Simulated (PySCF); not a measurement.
NMR shielding calculation, with input and output: C$_{4}$H$_{9}$B

System: C$_{4}$H$_{9}$B, SMILES BC1CCC1.
Method: GIAO revPBE/pcJ-1 NMR shielding, non-relativistic, gas phase (PySCF 2.14.0).

The geometry comes from this level: GFN2-xTB. It belongs to a series of runs on one base structure; here: revPBE/pcJ-1; guess atom; conv 1e-11. Figures and captions count atoms from 1; the log counts them from 0 in places.

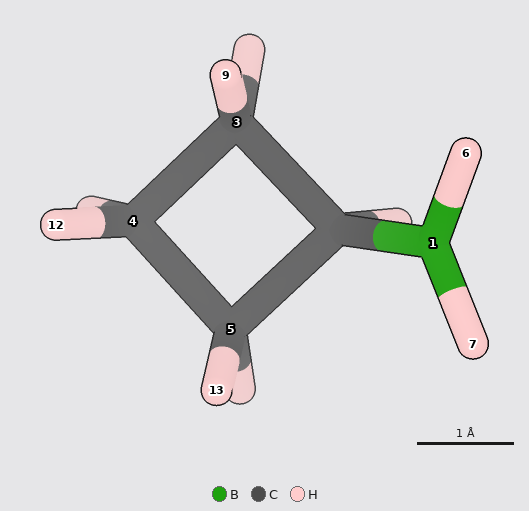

*The structure (stick view, seen at a tilt; atoms are numbered from 1 in the order of the input).*

Bond lengths as drawn: B–C 1.56 Å, B–H 1.17 Å, C–C 1.53 to 1.55 Å and C–H 1.09 to 1.10 Å.

Input:
```
{"job": {"kind": "nmr", "xc": "revPBE", "basis": "pcJ-1", "pop": false, "scf": {"guess": "atom", "conv": 1e-11}}, "charge": 0, "multiplicity": 1}
B      1.776513    -0.945306     0.022268
C      0.431441    -0.327753    -0.479761
C      0.099949     1.160204    -0.217678
C     -1.264342     0.752476     0.356082
C     -0.901329    -0.730773     0.200049
H      2.737586    -0.283427     0.101737
H      1.825534    -2.081531     0.295468
H      0.380404    -0.541800    -1.554153
H      0.759484     1.631144     0.508885
H      0.055231     1.790004    -1.104623
H     -2.107689     1.062715    -0.258348
H     -1.444758     1.074972     1.379931
H     -0.765447    -1.250173     1.146586
H     -1.583255    -1.311226    -0.418609
```

The first line tells a small driver script what to run in PySCF; the rest is the geometry in Å.

Machine: 1 CPU thread, shared host.

Run as:
```bash
OMP_NUM_THREADS=1 python <driver script> task.json out
```

Output:
```
final grid: 104392 points
cycle   1  E = -182.0761600671  dE =  1.266e+00  |g| = 1.373e+00  |ddm| = 3.096e+00
cycle   2  E = -180.1903483623  dE =  1.886e+00  |g| = 2.813e+00  |ddm| = 4.665e+00
cycle   3  E = -182.5479272553  dE = -2.358e+00  |g| = 3.286e-01  |ddm| = 4.195e+00
cycle   4  E = -182.5775159292  dE = -2.959e-02  |g| = 1.538e-01  |ddm| = 6.000e-01
cycle   5  E = -182.5842483873  dE = -6.732e-03  |g| = 4.793e-02  |ddm| = 1.982e-01
cycle   6  E = -182.5847453310  dE = -4.969e-04  |g| = 1.647e-02  |ddm| = 5.086e-02
cycle   7  E = -182.5848079903  dE = -6.266e-05  |g| = 3.057e-03  |ddm| = 1.412e-02
cycle   8  E = -182.5848102380  dE = -2.248e-06  |g| = 8.691e-04  |ddm| = 4.839e-03
cycle   9  E = -182.5848104605  dE = -2.225e-07  |g| = 1.166e-04  |ddm| = 1.489e-03
cycle  10  E = -182.5848104632  dE = -2.750e-09  |g| = 5.722e-05  |ddm| = 1.660e-04
cycle  11  E = -182.5848104640  dE = -7.980e-10  |g| = 1.406e-05  |ddm| = 5.720e-05
cycle  12  E = -182.5848104640  dE = -4.576e-11  |g| = 2.861e-06  |ddm| = 1.481e-05
cycle  13  E = -182.5848104640  dE = -8.527e-13  |g| = 2.230e-06  |ddm| = 4.263e-06
converged SCF energy = -182.5848104640

GIAO shielding tensors (ppm)
atom      isotropic    diamagn.    paramagn.     s11        s22        s33       span
  0 B        4.171     191.033    -186.862    -76.839    -27.889    117.240    194.079
  1 C      139.675     246.990    -107.315    126.047    134.150    158.827     32.779
  2 C      152.446     245.727     -93.280    127.023    154.233    176.083     49.061
  3 C      162.380     247.390     -85.010    151.426    159.041    176.674     25.248
  4 C      153.929     245.712     -91.783    125.407    157.036    179.344     53.938
  5 H       23.794      29.667      -5.873     15.309     27.166     28.905     13.596
  6 H       23.847      29.635      -5.788     15.411     27.199     28.931     13.520
  7 H       29.198      29.965      -0.767     25.536     28.794     33.264      7.727
  8 H       29.347      30.555      -1.208     26.181     27.871     33.990      7.810
  9 H       29.165      30.201      -1.036     26.420     26.897     34.179      7.759
 10 H       29.683      30.017      -0.334     26.762     27.719     34.567      7.804
 11 H       29.948      29.769       0.179     26.862     27.522     35.459      8.597
 12 H       29.401      30.492      -1.091     26.147     28.070     33.985      7.838
 13 H       29.162      30.160      -0.999     26.332     26.840     34.312      7.981
```

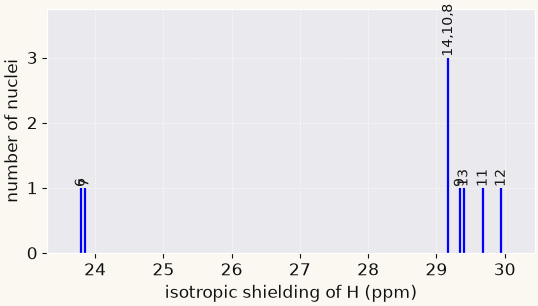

*Isotropic shieldings of the hydrogen nuclei in this fixed geometry, labelled by atom number; shielding grows to the right, so chemical shift grows to the left.*

The least shielded is H6 (23.8 ppm), the most shielded H12 (29.9 ppm).

Key numbers:

- outcome: converged
- total energy: −182.584810 hartree
- HOMO: −6.74 eV
- LUMO: −2.20 eV
- dipole moment: 0.79 D
- isotropic shielding, B: 4.2 ppm
- isotropic shielding, C: 139.7 to 162.4 ppm
- isotropic shielding, H: 23.8 to 29.9 ppm
- wall time: 24 s
- peak memory: 0.76 GiB

Notes:

Settings chosen away from the usual ones: revPBE/pcJ-1; guess atom; conv 1e-11.

Hardware: one thread of Arm Neoverse V2. The machine was shared with other jobs.
